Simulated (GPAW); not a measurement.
# HfS2 (1T monolayer): G0W0 on several meshes in GPAW

Aim: the GW shift of HfS2 (1T monolayer) against the k mesh.

Method: LDA and many-body steps on it, plane waves, in GPAW 26.7.0.

### Step 1. The structure

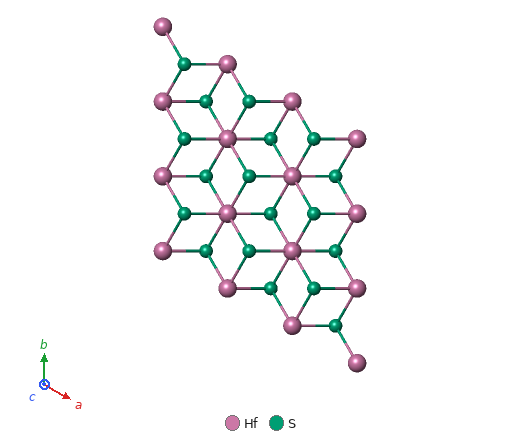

The starting structure, seen from above (hafnium pink, sulfur teal). 3×3×1 cells are drawn. Some periodic images of atoms are drawn too.

The cell holds 3 atoms: 1 Hf and 2 S. Its edges and angles: a = 3.565 Å, b = 3.565 Å, c = 14.300 Å, α = 90.0°, β = 90.0°, γ = 120.0°. Vacuum lies along c.

Coordinates:

```xyz
3
Lattice="3.5649 0.0000 0.0000 -1.7825 3.0873 0.0000 0.0000 0.0000 14.3000" Properties=species:S:1:pos:R:3
Hf    0.0000    0.0000    7.1500
S     0.0000    2.0582    8.5891
S     1.7825    1.0291    5.7109
```

The structure was relaxed with LDA. The runs that relaxed it are not among those shown. Spin-orbit coupling is left out unless a step names it.

### Step 2. Empty states on the mesh, 9×9×1 mesh, 265 bands

This step: GPAW 26.7.0; DFT, LDA, plane waves, PAW.

The sums over transitions need many empty states on a uniform mesh; this step solves for them.

run.py reads:

```python
import json
import numpy as np
from gpaw.mpi import world
from gpaw import GPAW

calc = GPAW('gs.gpw').fixed_density(kpts={'size': (9, 9, 1), 'gamma': True},
    parallel={'domain': 1, 'band': 1},
    txt='nscf.txt')
calc.diagonalize_full_hamiltonian(nbands=265)
calc.write('full.gpw', mode='all')
res = {}
kpts = calc.get_ibz_k_points()
res['kpts'] = kpts
res['eigenvalues'] = [calc.get_eigenvalues(kpt=k) for k in range(len(kpts))]
res['n_electrons'] = calc.get_number_of_electrons()

if world.rank == 0:
    with open('result.json', 'w') as f:
        json.dump(res, f, default=lambda x: x.tolist())
```

Started as:

```sh
$ mpirun -n 4 gpaw python run.py
```

Numbers of over 12 decimals in the logs are rounded to 6 here.

The log of the run:

```text
Diagonalizing LCAO Hamiltonian
Converting LCAO to pw mode
convergence criteria:
- Maximum integral of absolute [eigenst]ate change: 4e-08 eV^2 / valence electron
maximum number of iterations: 100

SCF iterations
|iter     |     time |      energy | eigst |  dens |
|iter:   1|  |             | +0.68 |       |
|iter:   2|  |             | -0.59 |       |
|iter:   3|  |             | -1.63 |       |
[...]
|iter:  11|  |             | -6.45 |       |
|iter:  12|  |             | -7.07 |       |
|iter:  13|  |             | -7.50c|       |
SCF steps: 13
  __  _  _
 | _ |_)|_||  |
 |__||  | ||/\| - 26.7.0

Input parameters:
  mode=PW(ecut=450.000000),
  convergence={'density': 1e-06, 'bands': -3},
  gpts=array([18, 18, 70]),
  kpts=MonkhorstPack(size=(9, 9, 1), gamma=True),
  maxiter=100,
  nbands=19,
  occupations=Occupations(name='fermi-dirac', width=0.001, fixmagmom=False),
  parallel={'domain': 1, 'band': 1},
  xc=XC(name='LDA')
Matrix size: 3421x3421
# Writing to full.gpw (mode='all')
  [... matrices ...]

timing:  # [seconds]
  Total: 116.198  # ━━━━━━━━━━━━━━━━━━━━━━━━━━━━━━━━━━━━━━━━━━━━━━━━━━━━━━━━━
```

Run time: 2 min. Hardware: 4 MPI ranks of Arm Neoverse V1, shared host; peak memory 4.5 GiB.

This step gave:

* gap: 1.023 eV
* k of the valence top: 0, 0, 0
* k of the conduction bottom: 0.4444, 0, 0
* least direct gap: 1.873 eV
* k points computed: 12
* lowest point of the top converged band, above the valence top: 75.4816 eV

On this mesh the gap is 1.023 eV.

### Step 3. 9×9×1

G0W0 replaces the xc potential by the self-energy, built once from these orbitals. Only a window of levels is corrected, while the sums run over the empty bands that the input names.

This step: G0W0 on LDA, plane waves, PAW.

run.py reads:

```python
import json
import numpy as np
from gpaw.mpi import world
from gpaw.response.g0w0 import G0W0

gw = G0W0('full.gpw',
    filename='gw',
    kpts=[0, 9],
    bands=(10, 14),
    ecut=48,
    nbands=118,
    truncation='2D',
    integrate_gamma='sphere',
    q0_correction=True,
    frequencies={'type': 'nonlinear', 'domega0': 0.15, 'omega2': 15.0},
    eta=0.1,
    nblocksmax=True)
gw.calculate()
res = {mode: {k: v for k, v in r.items() if k != 'sigma_eskwn'}
       for mode, r in gw.all_results.items()}

if world.rank == 0:
    with open('result.json', 'w') as f:
        json.dump(res, f, default=lambda x: x.tolist())
```

Started as:

```sh
$ mpirun -n 4 gpaw python run.py
```

The log of the run:

```text
Using integrator: PointIntegrator
NonLinearFrequencyDescriptor(from 0.000 to 108.481 eV, 182 points)
Nonperiodic BCs:  [False False  True]
Using integrator: PointIntegrator
NonLinearFrequencyDescriptor(from 0.000 to 108.481 eV, 182 points)
Nonperiodic BCs:  [False False  True]
Applying analytical 2D correction to W:
    Evaluating Gamma point contribution to W on a 17x17x1 grid
  ___  _ _ _
 |   || | | |
 | | || | | |
 |__ ||_____|
 |___|

BZ k-points: Symmetries present (total): 12

  [... matrices ...]
81 k-points: 9 x 9 x 1 Monkhorst-Pack grid
12 k-points in the irreducible part of the Brillouin zone
       k-points in crystal coordinates                weights
   0:     0.00000000    0.00000000    0.00000000          1/81
   1:     0.11111111    0.00000000    0.00000000          6/81
   2:     0.22222222   -0.11111111    0.00000000          6/81
   3:     0.22222222    0.00000000    0.00000000          6/81
   4:     0.33333333   -0.11111111    0.00000000         12/81
   5:     0.33333333    0.00000000    0.00000000          6/81
   6:     0.33333333    0.33333333    0.00000000          2/81
   7:     0.44444444   -0.22222222    0.00000000          6/81
   8:     0.44444444   -0.11111111    0.00000000         12/81
   9:     0.44444444    0.00000000    0.00000000          6/81
          ...
  11:     0.44444444    0.44444444    0.00000000          6/81

Distributing spins, k-points and bands (1 x 2 x 4) over 1 process
Number of blocks: 4

Quasi particle states:
k-points (IBZ indices): [0, 9]
Band range: (10, 14)
  [... matrices ...]
Computational parameters:
Plane wave cut-off: 48 eV
Number of bands: 118
Coulomb cutoff: 2D
Broadening: 0.1 eV

fxc modes: GW
Kernel: RPA
Using full-frequency real axis integration
Summing all q:

Calculating screened Coulomb potential
2D Coulomb truncation
NonLinearFrequencyDescriptor(from 0.000 to 108.481 eV, 182 points)
Removing empty qpoint cache files...

Calculating chi0 body with:
    Ground state adapter containing:
    Number of spins: 1
    Number of kpoints: 81
    Number of irreducible kpoints: 12
    Number of completely occupied states: 12
    Number of partially occupied states: 12
    Occupied states memory: 4.15283203125 M / cpu

    Linear response parametrization:
    q_c: [0.0, 0.0, 0.0]
    Number of frequency points: 182
    Planewave cutoff: 48.0
    Number of bands: 118
    Number of planewaves: 101
    Broadening (eta): 0.1
    comm.size: 4
    kncomm.size: 1
    blockcomm.size: 4

    Memory estimate of potentially large arrays:
        chi0_wGG: 7.082298 M / cpu
Integrating chi0 body.

Symmetries of q_c:
    Direct symmetries (Uq -> q): 12
    Indirect symmetries (TUq -> q): 0
In total 12 allowed symmetries.

  [... matrices ...]
12 groups of equivalent kpoints. 85.185185% reduction.

Integral kind: spectral function
Integrating chi0 head and wings.

Symmetries of q_c:
    Direct symmetries (Uq -> q): 12
    Indirect symmetries (TUq -> q): 0
In total 12 allowed symmetries.

  [... matrices ...]
12 groups of equivalent kpoints. 85.185185% reduction.

Integral kind: spectral function wings

Calculating chi0 body with:
    Ground state adapter containing:
    Number of spins: 1
    Number of kpoints: 81
    Number of irreducible kpoints: 12
    Number of completely occupied states: 12
    Number of partially occupied states: 12
[... the further q-points ...]

Results:
f:      Occupation numbers
eps:     KS-eigenvalues [eV]
vxc:     KS vxc [eV]
exx:     Exact exchange [eV]
sigma:   Self-energies [eV]
dsigma:  Self-energy derivatives
Z:       Renormalization factors
qp:      QP-energies [eV]

k-point 0 (0): (0.000, 0.000, 0.000)                GW
band       f     eps     vxc     exx   sigma  dsigma       Z      qp
                                                                   GW
  10   1.000  -1.554 -16.318 -18.215   1.690  -0.344   0.744  -1.707
  11   1.000  -1.554 -16.318 -18.215   1.690  -0.344   0.744  -1.707
  12   0.000   0.320 -16.456 -11.033  -3.470  -0.338   0.747   1.780
  13   0.000   0.320 -16.456 -11.032  -3.470  -0.338   0.747   1.780

k-point 1 (9): (0.444, 0.000, 0.000)                GW
band       f     eps     vxc     exx   sigma  dsigma       Z      qp
                                                                   GW
  10   1.000  -2.954 -15.016 -17.853   2.332  -0.401   0.714  -3.315
  11   1.000  -2.652 -15.847 -18.379   2.143  -0.367   0.732  -2.937
  12   0.000  -0.531 -15.025 -10.486  -2.863  -0.333   0.750   0.727
  13   0.000   2.496 -18.665 -11.915  -4.490  -0.367   0.732   4.149
```

The job ended after 2.4 min (4 MPI ranks; peak memory 1.9 GiB).

This step gave:

| Property | Result |
| --- | --- |
| G0W0 gap on the points computed | 2.434 eV |
| least direct G0W0 gap on the computed points | 3.487 eV |
| Z at the valence top | 0.7438 |
| Z at the conduction bottom | 0.7504 |
| starting gap on the mesh | 1.023 eV |
| k of the valence top | 0, 0, 0 |
| k of the conduction bottom | 0.4444, 0, 0 |

The gap on the mesh goes from 1.02 eV to 2.43 eV, a correction of +1.41 eV.

### Step 4. Empty states on the mesh, 6×6×1 mesh, 128 bands

This step: DFT, LDA, plane waves, PAW.

run.py reads:

```python
import json
import numpy as np
from gpaw.mpi import world
from gpaw import GPAW

calc = GPAW('gs.gpw').fixed_density(kpts={'size': (6, 6, 1), 'gamma': True},
    nbands=149,
    convergence={'bands': 128},
    txt='nscf.txt')
calc.write('full.gpw', mode='all')
res = {}
kpts = calc.get_ibz_k_points()
res['kpts'] = kpts
res['eigenvalues'] = [calc.get_eigenvalues(kpt=k) for k in range(len(kpts))]
res['n_electrons'] = calc.get_number_of_electrons()

if world.rank == 0:
    with open('result.json', 'w') as f:
        json.dump(res, f, default=lambda x: x.tolist())
```

Started as:

```sh
$ mpirun -n 4 gpaw python run.py
```

The log of the run:

```text
Diagonalizing LCAO Hamiltonian
Converting LCAO to pw mode
convergence criteria:
- Maximum integral of absolute [eigenst]ate change: 4e-08 eV^2 / valence electron
maximum number of iterations: 100

SCF iterations
|iter     |     time |      energy | eigst |  dens |
|iter:   1|  |             | +4.09 |       |
|iter:   2|  |             | +2.84 |       |
|iter:   3|  |             | +1.70 |       |
[...]
|iter:  13|  |             | -6.62 |       |
|iter:  14|  |             | -7.16 |       |
|iter:  15|  |             | -7.61c|       |
SCF steps: 15
  __  _  _
 | _ |_)|_||  |
 |__||  | ||/\| - 26.7.0

Input parameters:
  mode=PW(ecut=450.000000),
  convergence={'bands': 128},
  gpts=array([18, 18, 70]),
  kpts=MonkhorstPack(size=(6, 6, 1), gamma=True),
  maxiter=100,
  nbands=149,
  occupations=Occupations(name='fermi-dirac', width=0.001, fixmagmom=False),
  parallel={},
  xc=XC(name='LDA')
# Writing to full.gpw (mode='all')
  [... matrices ...]

timing:  # [seconds]
  Total: 0.040  # ━━━━━━━━━━━━━━━━━━━━━━━━━━━━━━━━━━━━━━━━━━━━━━━━━━━━━━━━━━━
```

Elapsed: 33 s, on 4 MPI ranks; peak memory 0.88 GiB.

Numbers from this step:

```yaml
gap: 1.002 eV
k_of_the_valence_top: 0, 0, 0
k_of_the_conduction_bottom: 0.5, 0.5, 0
least_direct_gap: 1.873 eV
k_points_computed: 7
lowest_point_of_the_top_converged_band_above_the_valence_top: 45.88 eV
```

On this mesh the gap is 1.002 eV.

### Step 5. 6×6×1

This step: G0W0 on LDA, plane waves, PAW.

run.py reads:

```python
import json
import numpy as np
from gpaw.mpi import world
from gpaw.response.g0w0 import G0W0

gw = G0W0('full.gpw',
    filename='gw',
    kpts=[0, 6],
    bands=(10, 14),
    ecut=48,
    nbands=118,
    truncation='2D',
    integrate_gamma='sphere',
    q0_correction=True,
    frequencies={'type': 'nonlinear', 'domega0': 0.15, 'omega2': 15.0},
    eta=0.1,
    nblocksmax=True)
gw.calculate()
res = {mode: {k: v for k, v in r.items() if k != 'sigma_eskwn'}
       for mode, r in gw.all_results.items()}

if world.rank == 0:
    with open('result.json', 'w') as f:
        json.dump(res, f, default=lambda x: x.tolist())
```

Started as:

```sh
$ mpirun -n 4 gpaw python run.py
```

The log of the run:

```text
Using integrator: PointIntegrator
NonLinearFrequencyDescriptor(from 0.000 to 108.481 eV, 182 points)
Nonperiodic BCs:  [False False  True]
Using integrator: PointIntegrator
NonLinearFrequencyDescriptor(from 0.000 to 108.481 eV, 182 points)
Nonperiodic BCs:  [False False  True]
Applying analytical 2D correction to W:
    Evaluating Gamma point contribution to W on a 25x25x1 grid
  ___  _ _ _
 |   || | | |
 | | || | | |
 |__ ||_____|
 |___|

BZ k-points: Symmetries present (total): 12

  [... matrices ...]
36 k-points: 6 x 6 x 1 Monkhorst-Pack grid + [1/12,1/12,0.000000]
7 k-points in the irreducible part of the Brillouin zone
       k-points in crystal coordinates                weights
   0:     0.00000000    0.00000000    0.00000000          1/36
   1:     0.16666667    0.00000000    0.00000000          6/36
   2:     0.33333333   -0.16666667    0.00000000          6/36
   3:     0.33333333    0.00000000    0.00000000          6/36
   4:     0.33333333    0.33333333    0.00000000          2/36
   5:     0.50000000    0.33333333    0.00000000         12/36
   6:     0.50000000    0.50000000    0.00000000          3/36

Distributing spins, k-points and bands (1 x 2 x 4) over 1 process
Number of blocks: 4

Quasi particle states:
k-points (IBZ indices): [0, 6]
Band range: (10, 14)
  [... matrices ...]
Computational parameters:
Plane wave cut-off: 48 eV
Number of bands: 118
Coulomb cutoff: 2D
Broadening: 0.1 eV

fxc modes: GW
Kernel: RPA
Using full-frequency real axis integration
Summing all q:

Calculating screened Coulomb potential
2D Coulomb truncation
NonLinearFrequencyDescriptor(from 0.000 to 108.481 eV, 182 points)
Removing empty qpoint cache files...

Calculating chi0 body with:
    Ground state adapter containing:
    Number of spins: 1
    Number of kpoints: 36
[...]
q_c: [1.3877787807814457e-17, 1.3877787807814457e-17, 0.0]
    Number of frequency points: 182
    Planewave cutoff: 48.0
    Number of bands: 118
    Number of planewaves: 101
    Broadening (eta): 0.1
    comm.size: 4
    kncomm.size: 1
    blockcomm.size: 4

    Memory estimate of potentially large arrays:
        chi0_wGG: 7.082298 M / cpu
Integrating chi0 body.

Symmetries of q_c:
    Direct symmetries (Uq -> q): 12
    Indirect symmetries (TUq -> q): 0
In total 12 allowed symmetries.

  [... matrices ...]
7 groups of equivalent kpoints. 80.555556% reduction.

Integral kind: spectral function
Integrating chi0 head and wings.

Symmetries of q_c:
    Direct symmetries (Uq -> q): 12
    Indirect symmetries (TUq -> q): 0
In total 12 allowed symmetries.

  [... matrices ...]
7 groups of equivalent kpoints. 80.555556% reduction.

Integral kind: spectral function wings

Calculating chi0 body with:
    Ground state adapter containing:
    Number of spins: 1
    Number of kpoints: 36
    Number of irreducible kpoints: 7
    Number of completely occupied states: 12
    Number of partially occupied states: 12
[... the further q-points ...]

Results:
f:      Occupation numbers
eps:     KS-eigenvalues [eV]
vxc:     KS vxc [eV]
exx:     Exact exchange [eV]
sigma:   Self-energies [eV]
dsigma:  Self-energy derivatives
Z:       Renormalization factors
qp:      QP-energies [eV]

k-point 0 (0): (0.000, 0.000, 0.000)                GW
band       f     eps     vxc     exx   sigma  dsigma       Z      qp
                                                                   GW
  10   1.000  -1.554 -16.318 -18.290   1.740  -0.355   0.738  -1.725
  11   1.000  -1.554 -16.318 -18.290   1.740  -0.355   0.738  -1.725
  12   0.000   0.320 -16.456 -10.977  -3.502  -0.354   0.738   1.779
[...]
k-point 1 (6): (0.500, 0.500, 0.000)                GW
band       f     eps     vxc     exx   sigma  dsigma       Z      qp
                                                                   GW
[...]
12   0.000  -0.552 -15.035 -10.473  -2.862  -0.344   0.744   0.713
  13   0.000   2.553 -18.823 -12.012  -4.503  -0.353   0.739   4.260
```

It took 42 s on 4 MPI ranks; peak memory 1.4 GiB; 2.8 min of CPU time.

This step gave:

```
G0W0 gap on the points computed              : 2.439 eV
least direct G0W0 gap on the computed points : 3.505 eV
Z at the valence top                         : 0.7380
Z at the conduction bottom                   : 0.7443
starting gap on the mesh                     : 1.002 eV
k of the valence top                         : 0, 0, 0
k of the conduction bottom                   : 0.5, 0.5, 0
```

Against G0W0 in GPAW (9×9×1 mesh, 118 bands, screening to 48 eV, full frequency, Hilbert transform), the gap moves by +0.005 eV.

### Step 6. The runs together

Times are wall times on 4 MPI ranks of Arm Neoverse V1, shared host, good to a factor of about two.

```csv
run,mesh,bands,screening cutoff (eV),DFT gap (eV),gap on the mesh (eV),direct (eV),time
9×9×1,9×9×1,118,48,1.023,2.434,3.487,2.4 min
6×6×1,6×6×1,118,48,1.002,2.439,3.505,42 s
```

### Step 7. What came out

```
9×9×1        : 2.434 eV
6×6×1        : 2.439 eV
known limits : not at the basis limit; no spin-orbit coupling
```

6×6×1: +0.005 eV against 9×9×1, −0.021 eV of it in the start. Bands and cutoff are finite, so the gap is not at the basis limit. The miss can reach some tenths of an eV and take either sign; the mesh is an error of its own. These stock PAW sets were not made for GW; the filled d or f shell of Hf lies in the frozen core, which bears on start and correction. In the G0W0 runs levels were corrected at 2 k points alone, so a gap called «on the mesh» is the least over those, and an edge elsewhere would be missed. The many-body steps are scalar-relativistic: spin-orbit coupling is not in them.

[Paths, hosts, dates, memory and timing lines, banners, echoed tables and standing remarks are left out of the program output.]

[Logs are printed without paths, hosts, clocks, repeated set-up lines and the standing remarks that a program may print on its own settings, such as how far it seeks lower states.]

[Runs of the session that timed out or met a known fault of the program may be left out.]

[Hosts, paths, dates, database ids (printed as entryN), source tags and the programs' standing remarks are cut or masked in the printed files.]
